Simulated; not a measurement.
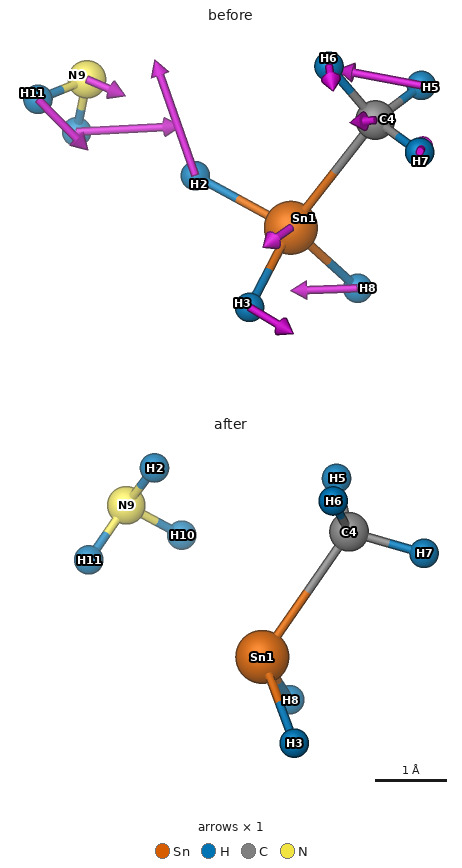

The structure of CH₈NSn (multiplicity 2) before (top) and after (bottom) a relaxation, at one scale. The purple arrows give the displacements, at their true length.

Style: ball-and-stick. Shown at a tilt.

The run was meant to prepare an end point of a later path (reaction) calculation, from a guessed geometry; whether the relaxed structure still is that end point isn't judged here.

Theory: UKS r2SCAN/def2-SVP. Settings: collinear spin; force threshold 0.03 eV/Å; at most 50 steps.

**Describe what moved and what it gained.**

The relaxation stopped without meeting its thresholds, so the last structure isn't shown to be converged. It used up its limit of 50 steps. The energy falls by 35.5 kcal/mol in 46 accepted moves (49 points after the start). Largest force component: 0.15 eV/Å at the start, 0.05 eV/Å at the end. The line search rejected the trial steps at points 23, 29, 45 of the run, counted from 0. The forces were under the threshold at step 8 (counted from 0), but the run went on from there. The largest move after the best rigid fit is that of H2, 1.75 Å. By element the largest moves are H 1.75 Å, Sn 0.64 Å, N 0.62 Å, C 0.42 Å. Near-neighbour distances that change, for instance: Sn1–H2 1.735 → 3.314 Å, H2–N9 2.260 → 1.021 Å, Sn1–C4 2.158 → 2.177 Å, Sn1–H3 1.717 → 1.735 Å. New bonds form, among them: H2–N9 (2.26 → 1.02 Å). Bonds break, among them: Sn1–H2 (1.73 → 3.31 Å). Among the angles between lasting bonds that change: H10–N9–H11 100.8° → 106.6°.

Limits of the set-up: the start holds two separate molecules, 2.3 Å apart at their closest, whose relative position is a soft coordinate and is computed without a dispersion correction.

The r2SCAN/def2-SVP relaxation behind this (11 atoms in its input) lasted 1.9 min of wall time on 4 threads of Arm Neoverse V2, with a peak memory of 0.22 GiB. The command was `dft run input.yaml --threads 4 --pin off --max-ram 5120MiB --backend cpu --events-out ev --progress --plain --runs-dir out`. The host was shared with other jobs. The program was a development build.
